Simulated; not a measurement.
## Run report: ZnSe$_{2}$, single-point calculation

- system: ZnSe$_{2}$ (R-3m, 3 atoms in the cell)
- method: DFT, PBE, plane waves, PAW, no spin polarisation

The structure was made by swapping elements on the sites of another compound; it need not be a known phase.

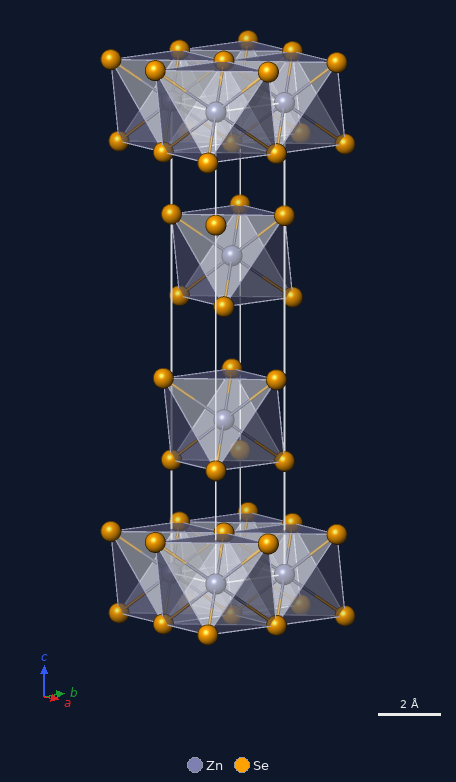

**Figure 1.** The structure (polyhedral view of the cell 3 times as large as that of the calculation, set on its symmetry axes, seen slightly off an axis; polyhedra are completed across the faces of the cell).

Summary

| quantity | value |
| --- | --- |
| outcome | converged |
| space group (tolerance 0.01 Å) | R-3m (166) |
| electrons treated | 44 |
| free energy | −14257.2980 eV |
| Fermi energy | 8.776 eV |
| gap on the k-point mesh | none (metallic) |
| pressure | 0.06 GPa |
| largest force (length of the vector) | 0.005 eV/Å |
| hardware | 1 thread of Arm Neoverse V1, 24 GiB of memory available, shared host |
| wall time | 5.1 s |
| peak memory | 0.37 GiB |

Settings chosen away from the usual ones: kpoints.mp_grid.grid set to [8, 8, 8] (from [12, 12, 12]). These settings are looser than, or depart from, a standard set-up, so the numbers are not reference values for this system.

Input
```yaml
crystal:
  lattice:
    - [1.8655080722, 1.0770515877, 5.1802746419]
    - [-1.8655080722, 1.0770515877, 5.1802746419]
    - [0.0, -2.1541031753, 5.1802746419]
  atoms:
    - { symbol: Zn, position: [0.0, 0.0, 0.0] }
    - { symbol: Se, position: [0.7603025652, 0.7603025652, 0.7603025652] }
    - { symbol: Se, position: [0.2396974348, 0.2396974348, 0.2396974348] }
basis:
  ecutwfc: 420
kpoints:
  mp_grid: { grid: [8, 8, 8] }
hamiltonian:
  xc: pbe
scf:
  occupations: { method: gaussian, width: 0.1 }
output:
  forces: true
  eigenvalues: true
  stress: true
```

Launched with:
```bash
dft run input.yaml --threads 1 --pin off --max-ram 2560MiB --backend cpu --events-out ev --progress --plain --runs-dir out
```

Output
```
basis.fft_grid_basis auto: the FFT boxes are laid along the combinations [[1, 0, -1], [0, 1, -1], [0, 0, 1]] of the cell's own vectors, 3.731, 3.731 and 5.610 Å long. The dense box has 25×25×40 points. Along the cell's own vectors, as sized, it would have 40×40×40, 2.56 times as many. Of the 12 symmetry operations that the crystal satisfies within crystal.symmetry.tolerance (time reversal apart; of a slab, those that keep its plane) the dense box along the cell's own vectors carries 12, and the one as laid loses 8 of those. basis.fft_grid_basis: typed keeps the cell's own vectors: state it where this run's energies or levels are differenced outside the engine with another run's, or held beside a run that keeps those vectors.
Engine: dft, aarch64-unknown-linux-gnu
Pseudopotentials: kind: paw
Pseudopotential: Zn, paw, valence charge 12, recommended cutoff 420 eV (normal), Zn.paw
Pseudopotential: Se, paw, valence charge 16, recommended cutoff 420 eV (normal), Se.paw
Functional definition: PBE
  parameter kappa = 0.804
  parameter beta = 0.06672455060314922
  exchange = pbe_x(kappa = kappa, mu = beta*pi^2/3)
  correlation = pbe_c(beta = beta)
Crystal: 3 atoms, lattice volume = 62.451 Å³
Basis set: ecut = 420 eV, 1235 PW (Γ), FFT grids on a1−a3, a2−a3, a3, exchange–correlation on 50×50×80 points (8 copies of the dense FFT grid, shifted against one another)
Bands: 27, of which v1, the nominal top of the filled ones, is band 22 counted from 1 (21 counted from 0)
Symmetry: 12 space group operations
Space group: R-3m (ITA 166), of the structure as read, at distance tolerance 4.0e-5 Å
k-points: 65 of 512
Non-local potential: Zn, projectors of the file, l = 0: 2, l = 1: 2, l = 2: 3, l = 3: 1
Non-local potential: Se, projectors of the file, l = 0: 2, l = 1: 2, l = 2: 3, l = 3: 1
PAW form: soft (Blöchl's): semilocal exchange-correlation on the pseudo side does not see the compensation charge
PAW one-centre angular grid: Zn, 590 points (default); XC on 64 Gauss nodes
PAW one-centre angular grid: Se, 590 points (default); XC on 64 Gauss nodes
Initial density: superposition of atomic densities (neutral atoms: chi_scale 0, normalization atom), corrected by the library's trained network
Initial wavefunctions: pseudopotential atomic-orbital guess
Functional: x = pbe(κ = 0.804, μ = 0.2195149727645171), c = pbe(β = 0.06672455060314922)
SCF iter   1: F=—  HF=-14257.298017 eV  |F-HF|=—  |Δ(HF+E_count)|=         —  Δρ=1.75e-3  dr2=1.46e-3  ethr=1.77e-3  ⟨swp⟩=5.3  Hψ=7530  notcnv=0
preconditioner: auto → LDOS  [metal: Δε(μ)=0.004 eV  Ē_g=11.004 eV  σ=0.100 eV  W_gap=0.02  n_scr=22 (ndim 8)  ℏωp=23.0 eV  f_vac=0.018  D(μ)=2.90/eV (n_scr^D=28)  β→1.0]
SCF iter   2: F=—  HF=-14257.298089 eV  |F-HF|=—  |Δ(HF+E_count)|=   7.14e-5  Δρ=7.09e-4  dr2=3.32e-4  ethr=3.32e-6  ⟨swp⟩=2.0  Hψ=3635  notcnv=0
SCF iter   3: F=—  HF=-14257.298011 eV  |F-HF|=—  |Δ(HF+E_count)|=   7.76e-5  Δρ=2.86e-4  dr2=3.85e-5  ethr=7.55e-7  ⟨swp⟩=2.0  Hψ=3147  notcnv=0  defer=2
SCF iter   4: F=—  HF=-14257.298000 eV  |F-HF|=—  |Δ(HF+E_count)|=   1.11e-5  Δρ=1.28e-4  dr2=6.36e-6  ethr=8.75e-8  ⟨swp⟩=3.0  Hψ=3208  notcnv=0
SCF iter   5: F=—  HF=-14257.297999 eV  |F-HF|=—  |Δ(HF+E_count)|=   9.95e-7  Δρ=2.34e-5  dr2=4.18e-7  ethr=1.45e-8  ⟨swp⟩=2.0  Hψ=2311  notcnv=0
SCF iter   6: F=-14257.297999 eV  HF=-14257.297999 eV  |F-HF|=8.00e-11  |Δ(HF+E_count)|=   2.20e-7  Δρ=8.49e-6  dr2=6.13e-8  ethr=2.27e-10  ⟨swp⟩=6.0  Hψ=7978  notcnv=0
SCF 1 converged in 6 iterations: F = -14257.297999 eV  dr2 = 6.13e-8
  greatest PAW one-centre occupation: 1.000 electrons in one spin orbital (limit 2), on the Se atom at site 2 (counted from 0), in its partial waves of l = 2
SCF converged after 6 iterations
Free energy (F): -14257.297999 eV
Harris-Foulkes:  -14257.297999 eV  (|F-HF|=8.00e-11)
Internal energy: -14257.283365 eV  (E = F + TS)
E sigma→0 (E₀):  -14257.290682 eV
Entropy (-TS):   -0.014634 eV (-4.878 meV/atom)
Fermi energy:    8.775583 eV
--- Per-component energies (eV) ---
  E_band       = -707.336062
  E_kinetic    = 365.378091
  E_local      = -6214.002282  (includes V_loc(G=0)·N_el)
  E_nonlocal   = -576.833723
  E_hartree    = 2962.284937
  E_xc         = -344.341379
  E_vxc        = -246.709445  (∫ρ·V_xc dr)
  E_paw        = -5650.640698  (= ΣΔE_a)
  E_vpaw       = 40.271230  (= ΣTr[D̂ρ^β])
  E_aug_tail   = -0.001591  (compensation charges beyond the density's cutoff)
  E_ewald      = -4799.126719
  E_smearing   = -0.014634  (= −TS)
  E_closure    = -0.000000  (closes the sum)
  Σ components = -14257.297999   (vs F -14257.297999, Δ=0.00e0)
--- Forces (eV/Å), atoms counted from 1 ---
  atom   1  Zn     0.00000000     0.00000000    -0.00000000
  atom   2  Se    -0.00000000     0.00000000     0.00461891
  atom   3  Se     0.00000000    -0.00000000    -0.00461891
  max |Σ_I F_I| component: 1.16e-18 eV/Å
--- Stress (GPa, compression-positive) ---
        0.078357       0.000000      -0.000000
        0.000000       0.078357      -0.000000
       -0.000000      -0.000000       0.019711
  P = ⅓ Tr σ = 0.0588 GPa (0.588 kbar)
--- Band table (eV; the first three rows and the last of 65) ---
  k-point 0: bands = ["-38.7938", "-38.7929", "-38.7832", "-38.7832", "-38.7795", "-38.7795", "-38.7447", "-38.7447", "-38.7444", "-38.7444", "-5.4552", "-3.0008", "1.8191", "1.9250", "1.9250", "2.2041", "2.2041", "3.6927", "8.3775", "8.3775", "8.9914", "8.9914", "9.8394", "12.2072", "13.2293", "14.9963", "14.9963"]
  k-point 1: bands = ["-38.7937", "-38.7929", "-38.7832", "-38.7831", "-38.7796", "-38.7795", "-38.7447", "-38.7446", "-38.7443", "-38.7442", "-5.3022", "-3.0068", "1.8785", "1.9409", "1.9793", "2.1962", "2.2036", "3.8297", "7.2940", "8.0232", "8.1939", "8.7752", "9.8514", "12.9219", "13.8736", "14.9269", "15.4708"]
  k-point 2: bands = ["-38.7935", "-38.7928", "-38.7831", "-38.7828", "-38.7800", "-38.7795", "-38.7448", "-38.7445", "-38.7442", "-38.7438", "-4.8733", "-3.0491", "1.9488", "1.9675", "2.1214", "2.1917", "2.2172", "4.2584", "5.7333", "6.5413", "7.8212", "8.2986", "9.1498", "12.7507", "14.9325", "16.3501", "16.5836"]
  k-point 64: bands = ["-38.7939", "-38.7927", "-38.7827", "-38.7827", "-38.7799", "-38.7799", "-38.7447", "-38.7447", "-38.7444", "-38.7444", "-4.6312", "-4.3380", "1.9404", "1.9404", "2.1092", "2.2049", "2.2049", "5.9601", "6.5764", "8.0598", "8.0598", "9.1733", "9.1733", "14.0348", "14.1199", "15.9175", "15.9175"]
```
